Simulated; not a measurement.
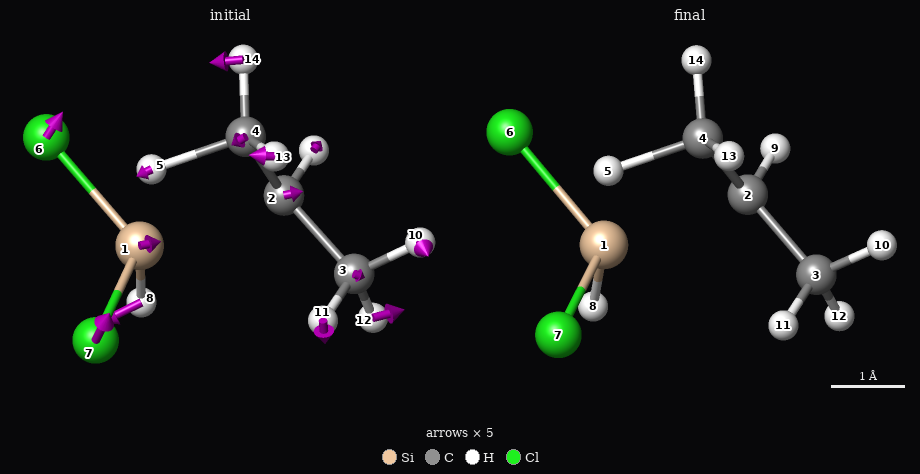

The structure of C3H8Cl2Si before (left) and after (right) a constrained relaxation, at one scale. The purple arrows give the displacements, 5 times their true length.

A ball-and-stick model, seen at a tilt.

The reaction that was planned forms Si1–H5 and breaks Si1–C2, C4–H5 (atoms numbered from 1 in input order).

These are results of RKS PBE0-D4/def2-SVP, not measurements. Set-up: held fixed: the distance between atoms 1 (Si) and 5 (H), the distance between atoms 1 (Si) and 2 (C), the distance between atoms 4 (C) and 5 (H), counting from 1; force threshold 0.08 eV/Å; at most 120 steps.

Question: Summarise the run.

Answer: The optimiser took 5 steps. The largest moves after the best rigid fit, 0.13 Å, are those of Cl7 and H8. Largest moves by element: H 0.13 Å, Cl 0.13 Å, Si 0.07 Å, C 0.06 Å. Some distances before and after: Si1–C4 2.656 → 2.580 Å, Si1–Cl7 2.022 → 2.074 Å, Si1–Cl6 2.025 → 2.071 Å, Si1–H8 1.464 → 1.493 Å. Among the angles between lasting bonds that change: C2–C4–H5 96.8° → 101.7°, H5–C4–H14 106.8° → 104.0°, C3–C2–C4 113.9° → 116.5°.

Run time: the PBE0-D4/def2-SVP run behind this (14 atoms in its input) took 23 s (wall time) on one NVIDIA H100 GPU, with 2 threads (processor not recorded). The GPU was shared, so the time is rough. The program was a development build.
